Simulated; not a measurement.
**Geometry relaxation, with input and output: HfZrTe$_{4}$ (part 1 of 2)**

HfZrTe$_{4}$ (6 atoms in the cell), computed with DFT PBE, scalar-relativistic, plane waves, PAW, no spin polarisation.

The structure was made by a generator, so it may or may not be a known phase.

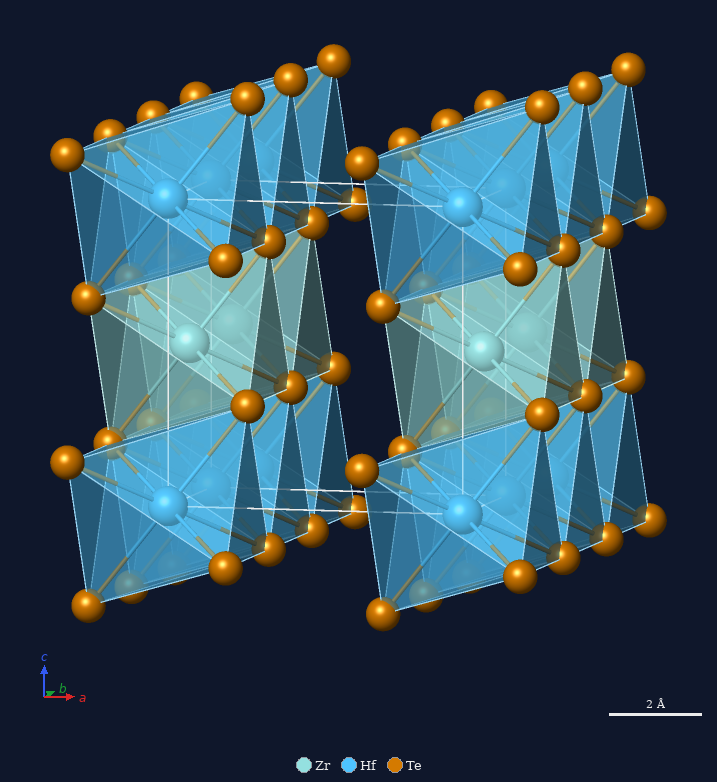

*The structure as given in the input (polyhedral view of the cell of the calculation, set on other vectors, repeated 1 × 2 × 1, seen slightly off an axis; polyhedra are completed across the faces of the cell). An atom can appear more than once, as a periodic image.*

## The input
```yaml
crystal:
  lattice:
    - [6.7245503075, 0.0, -0.0040355239]
    - [0.0, 3.8723041783, 0.0]
    - [-0.0044434063, 0.0, 6.6011770795]
  atoms:
    - { symbol: Zr, position: [0.5, 0.5, 0.0] }
    - { symbol: Hf, position: [0.0, 0.0, 0.0] }
    - { symbol: Te, position: [0.1648346717, 0.5, 0.7314101421] }
    - { symbol: Te, position: [0.6686956542, 0.0, 0.7299410962] }
    - { symbol: Te, position: [0.8351653283, 0.5, 0.2685898579] }
    - { symbol: Te, position: [0.3313043458, 0.0, 0.2700589038] }
basis:
  ecutwfc: 420
kpoints:
  mp_grid: { grid: [6, 10, 6] }
hamiltonian:
  xc: pbe
scf:
  occupations: { method: gaussian, width: 0.1 }
output:
  forces: true
  stress: true
  eigenvalues: true
  write_density: true
  write_potential: true
  elf: true
  volumetric_format: npy
relax:
  adjacent_minimum: "off"
  f_tol: 0.01
  max_steps: 30
  cell: { stress_tol: 0.1, fix: [volume] }
```

Machine: 4 threads of Arm Neoverse V2, 24 GiB of memory available, shared host.

Launched with:
```bash
dft run input.yaml --threads 4 --pin off --max-ram 8192MiB --backend cpu --events-out ev --progress --plain --runs-dir out
```

## What the program printed
```
Engine: dft, aarch64-unknown-linux-gnu
Pseudopotentials: kind: paw
Pseudopotential: Zr, paw, valence charge 12, recommended cutoff 420 eV (normal), Zr.paw
Pseudopotential: Hf, paw, valence charge 26, recommended cutoff 420 eV (normal), Hf.paw
Pseudopotential: Te, paw, valence charge 16, recommended cutoff 420 eV (normal), Te.paw
Functional definition: PBE
  parameter kappa = 0.804
  parameter beta = 0.06672455060314922
  exchange = pbe_x(kappa = kappa, mu = beta*pi^2/3)
  correlation = pbe_c(beta = beta)
Crystal: 6 atoms, lattice volume = 171.891 Å³
Basis set: ecut = 420 eV, 3341 PW (Γ), exchange–correlation on 90×54×90 points (8 copies of the dense FFT grid, shifted against one another)
Bands: 62, of which v1, the nominal top of the filled ones, is band 51 counted from 1 (50 counted from 0)
Symmetry: 4 space group operations
Space group: P2/m (ITA 10), of the structure as read, at distance tolerance 5.6e-5 Å
k-points: 120 of 360
Non-local potential: Zr, projectors of the file, l = 0: 3, l = 1: 2, l = 2: 2, l = 3: 2
Non-local potential: Hf, projectors of the file, l = 0: 3, l = 1: 2, l = 2: 2, l = 3: 3
Non-local potential: Te, projectors of the file, l = 0: 2, l = 1: 2, l = 2: 2, l = 3: 2
PAW form: soft (Blöchl's): semilocal exchange-correlation on the pseudo side does not see the compensation charge
PAW one-centre angular grid: Zr, 590 points (default); XC on 64 Gauss nodes
PAW one-centre angular grid: Hf, 590 points (default); XC on 64 Gauss nodes
PAW one-centre angular grid: Te, 590 points (default); XC on 64 Gauss nodes
Initial density: superposition of atomic densities (neutral atoms: chi_scale 0, normalization atom), corrected by the library's trained network
Initial wavefunctions: pseudopotential atomic-orbital guess
Functional: x = pbe(κ = 0.804, μ = 0.2195149727645171), c = pbe(β = 0.06672455060314922)
SCF iter   1: F=—  HF=-47830.025834 eV  |F-HF|=—  |Δ(HF+E_count)|=         —  Δρ=1.67e-3  dr2=9.71e-3  ethr=1.77e-3  ⟨swp⟩=6.5  Hψ=27028  notcnv=0  defer=13
preconditioner: auto → LDOS  [metal: Δε(μ)=0.005 eV  Ē_g=9.910 eV  σ=0.100 eV  W_gap=0.03  n_scr=42 (ndim 8)  ℏωp=19.2 eV  f_vac=0.021  D(μ)=1.86/eV (n_scr^D=8)  β→1.0]
SCF iter   2: F=—  HF=-47830.026357 eV  |F-HF|=—  |Δ(HF+E_count)|=   5.23e-4  Δρ=8.51e-4  dr2=5.08e-3  ethr=9.52e-6  ⟨swp⟩=2.8  Hψ=16875  notcnv=0  defer=16
SCF iter   3: F=—  HF=-47830.025564 eV  |F-HF|=—  |Δ(HF+E_count)|=   7.93e-4  Δρ=3.77e-4  dr2=8.57e-4  ethr=4.98e-6  ⟨swp⟩=2.0  Hψ=12441  notcnv=0  defer=16
SCF iter   4: F=—  HF=-47830.025422 eV  |F-HF|=—  |Δ(HF+E_count)|=   1.42e-4  Δρ=7.35e-5  dr2=2.34e-5  ethr=8.40e-7  ⟨swp⟩=3.0  Hψ=12947  notcnv=0  defer=16
SCF iter   5: F=—  HF=-47830.025405 eV  |F-HF|=—  |Δ(HF+E_count)|=   1.65e-5  Δρ=2.30e-5  dr2=3.04e-6  ethr=2.29e-8  ⟨swp⟩=2.8  Hψ=12422  notcnv=0  defer=16
SCF iter   6: F=—  HF=-47830.025405 eV  |F-HF|=—  |Δ(HF+E_count)|=   3.29e-7  Δρ=6.91e-6  dr2=1.13e-7  ethr=2.98e-9  ⟨swp⟩=2.8  Hψ=12452  notcnv=0  defer=16
SCF iter   7: F=-47830.025405 eV  HF=-47830.025405 eV  |F-HF|=5.31e-10  |Δ(HF+E_count)|=   3.64e-8  Δρ=2.00e-6  dr2=5.35e-9  ethr=9.80e-11  ⟨swp⟩=14.0  Hψ=50093  notcnv=0
SCF 1 converged in 7 iterations: F = -47830.025405 eV  dr2 = 5.35e-9
  greatest PAW one-centre occupation: 0.998 electrons in one spin orbital (limit 2), on the Hf atom at site 1 (counted from 0), in its partial waves of l = 3
relax step   1: F+E_penalty+E_count = -47830.02540493 eV  Δ(F+E_penalty+E_count) = +0.000e0 eV  max|allowed force component| = 3.498e-1 eV/Å  Δτ_max = 0.0000 Å  P = +3.956 GPa  Ω = 171.891 Å³  fix = [volume]  reactions: volume +3.956 GPa  (7 SCF iters, dr2 threshold 1.00e-7 eV, accepted)
Basis set: ecut = 420 eV, 3347 PW (Γ), exchange–correlation on 90×54×90 points (8 copies of the dense FFT grid, shifted against one another)
Initial density: handed on by an earlier stage of this run
Initial wavefunctions: those handed on with the density
iter 1 solved again at ethr=5.57e-5 eV; its pass at ethr=3.10e-3 eV (dr2=5.68e-2 eV) is discarded
SCF iter   1: F=—  HF=-47829.965362 eV  |F-HF|=—  |Δ(HF+E_count)|=         —  Δρ=5.68e-3  dr2=6.06e-2  ethr=5.57e-5  ⟨swp⟩=1.2  Hψ=32547  notcnv=0
preconditioner: auto → LDOS  [metal: Δε(μ)=0.024 eV  Ē_g=9.808 eV  σ=0.100 eV  W_gap=0.13  n_scr=42 (ndim 8)  ℏωp=19.2 eV  f_vac=0.011  D(μ)=1.83/eV (n_scr^D=8)  β→1.0]
SCF iter   2: F=—  HF=-47829.973821 eV  |F-HF|=—  |Δ(HF+E_count)|=   8.46e-3  Δρ=5.27e-3  dr2=9.58e-2  ethr=5.57e-5  ⟨swp⟩=2.4  Hψ=14754  notcnv=0
SCF iter   3: F=—  HF=-47829.947612 eV  |F-HF|=—  |Δ(HF+E_count)|=   2.62e-2  Δρ=6.95e-4  dr2=2.74e-3  ethr=5.57e-5  ⟨swp⟩=2.0  Hψ=14632  notcnv=0
SCF iter   4: F=—  HF=-47829.947320 eV  |F-HF|=—  |Δ(HF+E_count)|=   2.92e-4  Δρ=2.37e-4  dr2=1.16e-4  ethr=2.69e-6  ⟨swp⟩=2.0  Hψ=8805  notcnv=0
SCF iter   5: F=—  HF=-47829.947297 eV  |F-HF|=—  |Δ(HF+E_count)|=   2.32e-5  Δρ=5.18e-5  dr2=4.39e-6  ethr=1.14e-7  ⟨swp⟩=2.2  Hψ=11536  notcnv=0
SCF iter   6: F=—  HF=-47829.947298 eV  |F-HF|=—  |Δ(HF+E_count)|=   8.13e-7  Δρ=2.15e-5  dr2=7.88e-7  ethr=5.88e-10  ⟨swp⟩=12.3  Hψ=68849  notcnv=0
SCF iter   7: F=-47829.947298 eV  HF=-47829.947298 eV  |F-HF|=2.79e-8  |Δ(HF+E_count)|=   2.30e-7  Δρ=7.44e-6  dr2=8.32e-8  ethr=5.88e-10  ⟨swp⟩=10.0  Hψ=59447  notcnv=0
SCF 2 converged in 7 iterations: F = -47829.947298 eV  dr2 = 8.32e-8
relax step   2: F+E_penalty+E_count = -47829.94729778 eV  Δ(F+E_penalty+E_count) = +7.811e-2 eV  max|allowed force component| = 7.250e-1 eV/Å  Δτ_max = 0.1109 Å  P = +0.187 GPa  Ω = 171.891 Å³  energy of the carried Pulay correction = +1.029e-17 eV  fix = [volume]  (7 SCF iters, dr2 threshold 6.00e-7 eV, rejected (line search))
Basis set: ecut = 420 eV, 3343 PW (Γ), exchange–correlation on 90×54×90 points (8 copies of the dense FFT grid, shifted against one another)
iter 1 solved again at ethr=2.65e-5 eV; its pass at ethr=3.10e-3 eV (dr2=2.71e-2 eV) is discarded
SCF iter   1: F=—  HF=-47830.056895 eV  |F-HF|=—  |Δ(HF+E_count)|=         —  Δρ=3.61e-3  dr2=2.57e-2  ethr=2.65e-5  ⟨swp⟩=2.0  Hψ=29309  notcnv=0
preconditioner: auto → LDOS  [metal: Δε(μ)=0.008 eV  Ē_g=9.878 eV  σ=0.100 eV  W_gap=0.05  n_scr=42 (ndim 8)  ℏωp=19.2 eV  f_vac=0.018  D(μ)=1.84/eV (n_scr^D=8)  β→1.0]
SCF iter   2: F=—  HF=-47830.060389 eV  |F-HF|=—  |Δ(HF+E_count)|=   3.49e-3  Δρ=3.33e-3  dr2=3.93e-2  ethr=2.52e-5  ⟨swp⟩=2.1  Hψ=14634  notcnv=0
SCF iter   3: F=—  HF=-47830.049580 eV  |F-HF|=—  |Δ(HF+E_count)|=   1.08e-2  Δρ=4.48e-4  dr2=1.06e-3  ethr=2.52e-5  ⟨swp⟩=2.0  Hψ=13365  notcnv=0
SCF iter   4: F=—  HF=-47830.049458 eV  |F-HF|=—  |Δ(HF+E_count)|=   1.22e-4  Δρ=1.47e-4  dr2=3.81e-5  ethr=1.04e-6  ⟨swp⟩=2.0  Hψ=8821  notcnv=0
SCF iter   5: F=—  HF=-47830.049510 eV  |F-HF|=—  |Δ(HF+E_count)|=   5.18e-5  Δρ=3.29e-5  dr2=1.78e-6  ethr=3.73e-8  ⟨swp⟩=2.0  Hψ=12644  notcnv=0
SCF iter   6: F=—  HF=-47830.049509 eV  |F-HF|=—  |Δ(HF+E_count)|=   4.93e-7  Δρ=1.43e-5  dr2=3.70e-7  ethr=1.74e-9  ⟨swp⟩=2.0  Hψ=13580  notcnv=0
SCF iter   7: F=—  HF=-47830.049509 eV  |F-HF|=—  |Δ(HF+E_count)|=   1.48e-7  Δρ=4.97e-6  dr2=3.14e-8  ethr=3.63e-10  ⟨swp⟩=2.0  Hψ=13571  notcnv=0
SCF iter   8: F=—  HF=-47830.049509 eV  |F-HF|=—  |Δ(HF+E_count)|=   1.94e-8  Δρ=1.46e-6  dr2=2.46e-9  ethr=3.08e-11  ⟨swp⟩=2.0  Hψ=13579  notcnv=0
SCF iter   9: F=—  HF=-47830.049509 eV  |F-HF|=—  |Δ(HF+E_count)|=   2.27e-9  Δρ=3.89e-7  dr2=3.55e-10  ethr=2.41e-12  ⟨swp⟩=2.0  Hψ=13167  notcnv=0
SCF iter  10: F=-47830.049509 eV  HF=-47830.049509 eV  |F-HF|=2.91e-11  |Δ(HF+E_count)|=  5.82e-11  Δρ=1.18e-7  dr2=1.95e-11  ethr=1.00e-12  ⟨swp⟩=8.1  Hψ=38071  notcnv=0
SCF 3 converged in 10 iterations: F = -47830.049509 eV  dr2 = 1.95e-11
relax step   3: F+E_penalty+E_count = -47830.04950899 eV  Δ(F+E_penalty+E_count) = -2.410e-2 eV  max|allowed force component| = 1.239e-2 eV/Å  Δτ_max = 0.0380 Å  P = +2.577 GPa  Ω = 171.891 Å³  energy of the carried Pulay correction = -5.143e-18 eV  fix = [volume]  reactions: volume +2.577 GPa  (10 SCF iters, accepted)
iter 1 solved again at ethr=3.45e-8 eV; its pass at ethr=3.10e-3 eV (dr2=3.52e-5 eV) is discarded
SCF iter   1: F=—  HF=-47830.049521 eV  |F-HF|=—  |Δ(HF+E_count)|=         —  Δρ=1.17e-4  dr2=3.01e-5  ethr=3.45e-8  ⟨swp⟩=3.0  Hψ=31576  notcnv=0
preconditioner: auto → LDOS  [metal: Δε(μ)=0.013 eV  Ē_g=9.882 eV  σ=0.100 eV  W_gap=0.07  n_scr=42 (ndim 8)  ℏωp=19.2 eV  f_vac=0.017  D(μ)=1.83/eV (n_scr^D=8)  β→1.0]
SCF iter   2: F=—  HF=-47830.049569 eV  |F-HF|=—  |Δ(HF+E_count)|=   4.76e-5  Δρ=8.16e-5  dr2=1.57e-5  ethr=2.95e-8  ⟨swp⟩=2.0  Hψ=13344  notcnv=0
SCF iter   3: F=—  HF=-47830.049557 eV  |F-HF|=—  |Δ(HF+E_count)|=   1.16e-5  Δρ=1.17e-5  dr2=2.71e-7  ethr=1.54e-8  ⟨swp⟩=2.0  Hψ=13331  notcnv=0
SCF iter   4: F=—  HF=-47830.049557 eV  |F-HF|=—  |Δ(HF+E_count)|=   4.03e-7  Δρ=3.82e-6  dr2=3.04e-8  ethr=2.66e-10  ⟨swp⟩=2.0  Hψ=13577  notcnv=0
SCF iter   5: F=-47830.049557 eV  HF=-47830.049557 eV  |F-HF|=9.68e-10  |Δ(HF+E_count)|=   1.08e-8  Δρ=1.15e-6  dr2=2.32e-9  ethr=9.41e-12  ⟨swp⟩=10.1  Hψ=47663  notcnv=0
SCF 4 converged in 5 iterations: F = -47830.049557 eV  dr2 = 2.32e-9
relax step   4: F+E_penalty+E_count = -47830.04955685 eV  Δ(F+E_penalty+E_count) = -4.787e-5 eV  max|allowed force component| = 9.852e-4 eV/Å  Δτ_max = 0.0016 Å  P = +2.621 GPa  Ω = 171.891 Å³  energy of the carried Pulay correction = +1.029e-17 eV  fix = [volume]  reactions: volume +2.621 GPa  (5 SCF iters, dr2 threshold 9.60e-9 eV, accepted)
Basis set: ecut = 420 eV, 3343 PW (Γ), exchange–correlation on 96×54×90 points (8 copies of the dense FFT grid, shifted against one another)
Initial wavefunctions: pseudopotential atomic-orbital guess (no wavefunctions were taken with the density)
iter 1 solved again at ethr=2.84e-7 eV; its pass at ethr=3.10e-3 eV (dr2=2.90e-4 eV) is discarded
SCF iter   1: F=—  HF=-47830.049378 eV  |F-HF|=—  |Δ(HF+E_count)|=         —  Δρ=7.23e-5  dr2=1.89e-7  ethr=2.84e-7  ⟨swp⟩=3.8  Hψ=45567  notcnv=0
eigensolver tolerance schedule: the retry pair's looser diagonalisation over-reported the residual by 1529.05 of it (diagonalisation noise at 0.16 of the residual, at the tolerance the schedule requests for it); recorded, not acted on — ethr = c·dr2/N_el stays at c = 1.0e-1
preconditioner: auto → LDOS  [metal: Δε(μ)=0.012 eV  Ē_g=9.882 eV  σ=0.100 eV  W_gap=0.07  n_scr=42 (ndim 8)  ℏωp=19.2 eV  f_vac=0.017  D(μ)=1.83/eV (n_scr^D=8)  β→1.0]
SCF iter   2: F=—  HF=-47830.049554 eV  |F-HF|=—  |Δ(HF+E_count)|=   1.76e-4  Δρ=1.01e-6  dr2=2.87e-9  ethr=1.86e-10  ⟨swp⟩=2.9  Hψ=14086  notcnv=0
SCF iter   3: F=—  HF=-47830.049554 eV  |F-HF|=—  |Δ(HF+E_count)|=   1.67e-9  Δρ=1.08e-6  dr2=5.50e-9  ethr=1.00e-12  ⟨swp⟩=10.7  Hψ=47764  notcnv=0
SCF iter   4: F=—  HF=-47830.049554 eV  |F-HF|=—  |Δ(HF+E_count)|=   2.04e-9  Δρ=2.30e-7  dr2=2.52e-10  ethr=2.81e-12  ⟨swp⟩=2.0  Hψ=13575  notcnv=0
SCF iter   5: F=-47830.049554 eV  HF=-47830.049554 eV  |F-HF|=7.28e-12  |Δ(HF+E_count)|=  6.55e-11  Δρ=6.01e-8  dr2=1.23e-11  ethr=1.00e-12  ⟨swp⟩=6.5  Hψ=32997  notcnv=0
SCF 5 converged in 5 iterations: F = -47830.049554 eV  dr2 = 1.23e-11
relax step   5: F+E_penalty+E_count = -47830.04955394 eV  Δ(F+E_penalty+E_count) = +2.915e-6 eV  max|allowed force component| = 9.977e-4 eV/Å  Δτ_max = 0.0000 Å  P = +2.621 GPa  Ω = 171.891 Å³  fix = [volume]  reactions: volume +2.621 GPa  stress off target by 8.74e-3 GPa on what of the cell is left free  SCF on the basis re-selected at this cell (its energy is not comparable with the rows above)  (5 SCF iters)
```

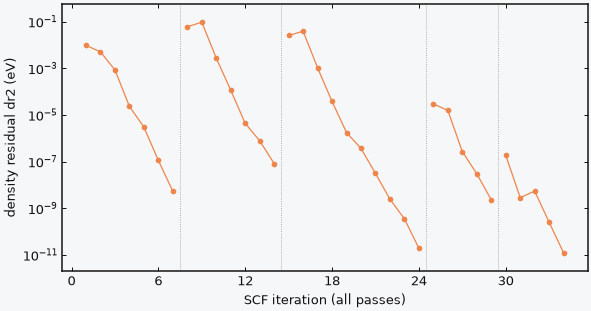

*Convergence of the self-consistent field: density residual dr2 against the SCF iteration. The dotted lines part the SCF passes of the relaxation: geometry steps, rejected trials and re-solves on a re-selected basis.*

The 5 passes take 5 to 10 iterations each, 34 in all.

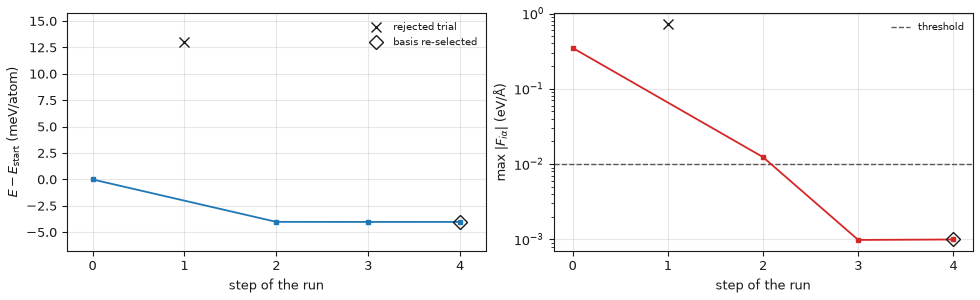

*Progress of the relaxation, step by step (the first geometry is step 0 here and step 1 in the log).*

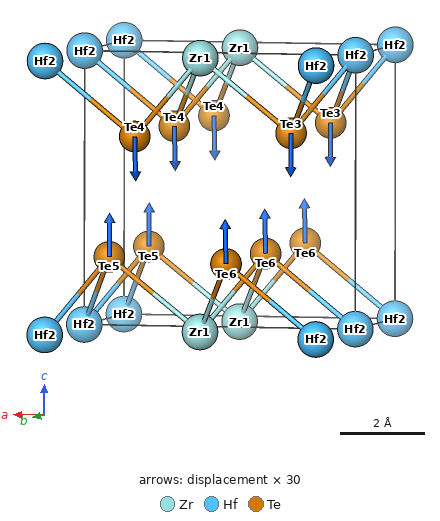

*The starting structure with the displacements (without the part carried along by the change of the cell) as blue arrows, magnified 30 times (ball-and-stick view of the cell of the calculation, repeated 1 × 2 × 1, seen at an oblique angle).*

The largest moves relative to the cell, 0.036 Å, are those of Te4 and Te6. Zr and Hf stay in place. The drawn cell changes at constant volume: a 6.725 → 6.740 Å (+0.2 %), b 3.872 → 3.880 Å (+0.2 %), c 6.601 → 6.572 Å (−0.4 %). Among the contacts that change: Hf2–Te3 2.851 → 2.872 Å, Zr1–Te3 2.866 → 2.887 Å. The space group stays P2/m (No. 10). After 3 geometry steps the energy has fallen by 4.0 meV per atom. The largest force component goes from 0.35 to 0.001 eV/Å. The pressure goes from 3.96 to 2.62 GPa. The line search rejected the trial step at point 1 (counted from 0) and went back. A last SCF at the same geometry on a re-selected plane-wave basis shifts the energy by +0.0 meV per atom. (Atoms are counted from 1 in the order of the input.)

```
basis re-selected at this cell: Δ(F+E_penalty+E_count) = +2.915e-6 eV, ΔP = -0.000 GPa vs the last step (what re-selecting the basis moved, of the pressure what is left beyond the Pulay correction that the steps carried, after the strain that the cell walked since its last selection, with what the two solves' SCF thresholds leave and, on support functions, any second-order correction that the steps lacked; it is no measure of the basis error at this ecutwfc). The dense FFT grid was sized anew with the basis: this SCF ran on 48×27×45 points, the steps before it on 45×27×45, so part of this shift can come from that change (see relax.cell in the input reference). This SCF's stress stands 8.74e-3 GPa from its target on what of the cell is left free (relax.cell.stress_tol is 1.00e-1 GPa) and its largest allowed force component is 9.98e-4 eV/Å (relax.f_tol is 1.00e-2 eV/Å): within both
SCF converged after 5 iterations
Free energy (F): -47830.049554 eV
Harris-Foulkes:  -47830.049554 eV  (|F-HF|=7.28e-12)
```

Timing: the PBE fixed-volume relaxation behind this (6 atoms in its input) took 2 min of wall time on 4 threads of Arm Neoverse V2. The machine was shared with other jobs. The program was a development build.
